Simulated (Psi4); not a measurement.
**Single-point calculation of SiH$_{5}$ (charge −1)**

SiH$_{5}$, charge −1, SMILES [H][Si-]([H])([H])([H])[H], computed with DLPNO-CCSD(T)/6-311G, RHF (Psi4 1.11).

The run did not end well. The geometry comes from this level: GFN2-xTB.

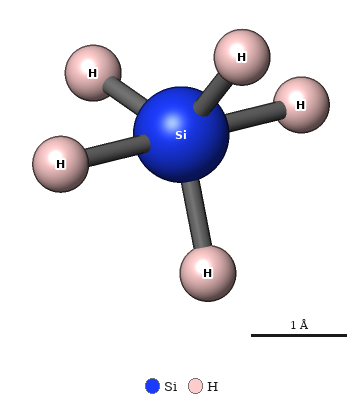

*The input geometry (ball-and-stick view, seen at a tilt).*

Bond lengths as drawn: H–Si 1.49 to 1.64 Å.

## What the run reported

```json
{"quantity": "outcome", "value": "not converged"}
{"quantity": "hardware", "value": "1 thread of Intel Xeon (Granite Rapids), 64 GiB of memory available, shared host"}
{"quantity": "wall time", "value": "1.7 s"}
{"quantity": "peak memory", "value": "0.19 GiB"}
```

Settings chosen away from the usual ones: df_basis_scf set to cc-pvdz-jkfit; damping_percentage set to 60; cachelevel set to 1. The run did not converge: “Could not converge SCF iterations in 60 iterations.” Its last values are not results.

## Input (calc.inp)
```
memory 1600 MB

molecule {
  -1 1
  Si    -0.00045353     0.00043464     0.00277790
  H     -0.03758665    -0.01472097     3.09898077
  H      0.04117713     0.01485325    -3.10376178
  H      2.81688245     0.02239325     0.03628274
  H     -1.43156203     2.42848704    -0.00495108
  H     -1.38843848    -2.45144722    -0.02932855
  units bohr
  symmetry c1
}

set basis 6-311G
set reference rhf
set scf_type df
set pno_convergence tight
set df_basis_scf cc-pvdz-jkfit
set damping_percentage 60
set cachelevel 1
set maxiter 60

E, wfn = energy('dlpno-ccsd(t)', return_wfn=True)
```

Launched with:
```bash
psi4 -n 1 calc.inp calc.out
```

## Log
```
Psi4 1.11 release

   => Loading Basis Set <=

    Name: 6-311G
    Role: ORBITAL
    Keyword: BASIS

         ---------------------------------------------------------
                                   SCF
                              RHF Reference
                        1 Threads,   1525 MiB Core
         ---------------------------------------------------------

  ==> Geometry <==

    Molecular point group: c1
    Full point group: C1

    Geometry (in Bohr), charge = -1, multiplicity = 1:

       Center              X                  Y                   Z               Mass
    ------------   -----------------  -----------------  -----------------  -----------------
         SI          -0.000083641471     0.000079605415     0.000508777461    27.976926534650
         H           -0.037216761471    -0.015076004585     3.096711647461     1.007825032230
         H            0.041547018529     0.014498215415    -3.106030902539     1.007825032230
         H            2.817252338529     0.022038215415     0.034013617461     1.007825032230
         H           -1.431192141471     2.428132005415    -0.007220202539     1.007825032230
         H           -1.388068591471    -2.451802254585    -0.031597672539     1.007825032230

  Running in c1 symmetry.

  Rotational constants: A =      2.50746  B =      1.91806  C =      1.91689 [cm^-1]
  Rotational constants: A =  75171.82606  B =  57501.97235  C =  57467.01050 [MHz]
  Nuclear repulsion =   26.139781456709677

  Charge       = -1
  Multiplicity = 1
  Electrons    = 20
  Nalpha       = 10
  Nbeta        = 10

  ==> Algorithm <==

  SCF Algorithm Type is DF.
  DIIS enabled.
  MOM disabled.
  Fractional occupation disabled.
  Guess Type is SAD.
  Energy threshold   = 1.00e-08
  Density threshold  = 1.00e-08
  Integral threshold = 1.00e-12

  ==> Primary Basis <==

  Basis Set: 6-311G
    Blend: 6-311G
    Number of shells: 26
    Number of basis functions: 36
    Number of Cartesian functions: 36
    Spherical Harmonics?: true
    Max angular momentum: 1

   => Loading Basis Set <=

    Name: CC-PVDZ-JKFIT
    Role: JKFIT
    Keyword: DF_BASIS_SCF

  ==> Integral Setup <==

  DFHelper Memory: AOs need 0.003 GiB; user supplied 1.118 GiB.
  SCF_SUBTYPE=INCORE selected. In-core MEM_DF algorithm will be used.
  Using in-core AOs.

  ==> MemDFJK: Density-Fitted J/K Matrices <==

    J tasked:                   Yes
    K tasked:                   Yes
    wK tasked:                   No
    Memory [MiB]:              1144
    Algorithm:                 Core
    Schwarz Cutoff:           1E-12
    Mask sparsity (%):       0.0000
    Fitting Condition:        1E-10

   => Auxiliary Basis Set <=

  Basis Set: CC-PVDZ-JKFIT
    Blend: CC-PVDZ-JKFIT
    Number of shells: 81
    Number of basis functions: 227
    Number of Cartesian functions: 255
    Spherical Harmonics?: true
    Max angular momentum: 3

  Minimum eigenvalue in the overlap matrix is 1.1991386371E-02.
  Reciprocal condition number of the overlap matrix is 2.2993125824E-03.
    Using symmetric orthogonalization.

  ==> Pre-Iterations <==

  SCF Guess: Superposition of Atomic Densities via on-the-fly atomic UHF (no occupation information).

   -------------------------
    Irrep   Nso     Nmo
   -------------------------
     A         36      36
   -------------------------
    Total      36      36
   -------------------------

  ==> Iterations <==

                           Total Energy        Delta E     RMS |[F,P]|

   @DF-RHF iter SAD:  -291.32517263976513   -2.91325e+02   0.00000e+00
   @DF-RHF iter   1:  -291.65931864528511   -3.34146e-01   5.89689e-03 ADIIS/DIIS
   @DF-RHF iter   2:  -291.68894101366743   -2.96224e-02   1.81326e-03 ADIIS/DIIS/DAMP=60%
   @DF-RHF iter   3:  -291.57978086144607    1.09160e-01   9.98284e-04 ADIIS/DIIS/DAMP=60%
   @DF-RHF iter   4:  -291.64767559874088   -6.78947e-02   8.68134e-04 ADIIS/DIIS/DAMP=60%
   @DF-RHF iter   5:  -291.64638193029646    1.29367e-03   4.54871e-04 ADIIS/DIIS/DAMP=60%
   @DF-RHF iter   6:  -291.66387548727511   -1.74936e-02   2.84010e-04 ADIIS/DIIS/DAMP=60%
   @DF-RHF iter   7:  -291.67655043653190   -1.26749e-02   2.32772e-04 ADIIS/DIIS/DAMP=60%
   @DF-RHF iter   8:  -291.68093921565833   -4.38878e-03   1.90904e-04 ADIIS/DIIS/DAMP=60%
   @DF-RHF iter   9:  -291.68295985697688   -2.02064e-03   1.46330e-04 ADIIS/DIIS/DAMP=60%
[... 41 lines of further cycles ...]
   @DF-RHF iter  51:  -291.69090627748022    2.18168e-05   8.17436e-06 DIIS/DAMP=60%
   @DF-RHF iter  52:  -291.69089155676204    1.47207e-05   8.92953e-06 DIIS/DAMP=60%
   @DF-RHF iter  53:  -291.69089335043435   -1.79367e-06   6.17720e-06 DIIS/DAMP=60%
   @DF-RHF iter  54:  -291.69089416777530   -8.17341e-07   6.11346e-06 DIIS/DAMP=60%
   @DF-RHF iter  55:  -291.69089302347766    1.14430e-06   8.52501e-06 DIIS/DAMP=60%
   @DF-RHF iter  56:  -291.69086907848754    2.39450e-05   1.13346e-05 DIIS/DAMP=60%
   @DF-RHF iter  57:  -291.69086951202786   -4.33540e-07   6.73204e-06 DIIS/DAMP=60%
   @DF-RHF iter  58:  -291.69083536333585    3.41487e-05   2.10596e-06 DIIS/DAMP=60%
   @DF-RHF iter  59:  -291.69087380208225   -3.84387e-05   9.57483e-06 DIIS/DAMP=60%
   @DF-RHF iter  60:  -291.69089586844774   -2.20664e-05   1.25377e-05 DIIS/DAMP=60%

PsiException: Could not converge SCF iterations in 60 iterations.

  Failed to converge.

psi4.driver.p4util.exceptions.SCFConvergenceError: Could not converge SCF iterations in 60 iterations.

Printing out the relevant lines from the Psithon --> Python processed input file:
    core.set_global_option("PNO_CONVERGENCE", "tight")
    core.set_global_option("DF_BASIS_SCF", "cc-pvdz-jkfit")
    core.set_global_option("DAMPING_PERCENTAGE", 60)
    core.set_global_option("CACHELEVEL", 1)
    core.set_global_option("MAXITER", 60)
--> E, wfn = energy('dlpno-ccsd(t)', return_wfn=True)

!------------------------------------------------------!
!                                                      !
!  Could not converge SCF iterations in 60 iterations. !
!                                                      !
!------------------------------------------------------!

    Psi4 run time: 0:00:00.78
```
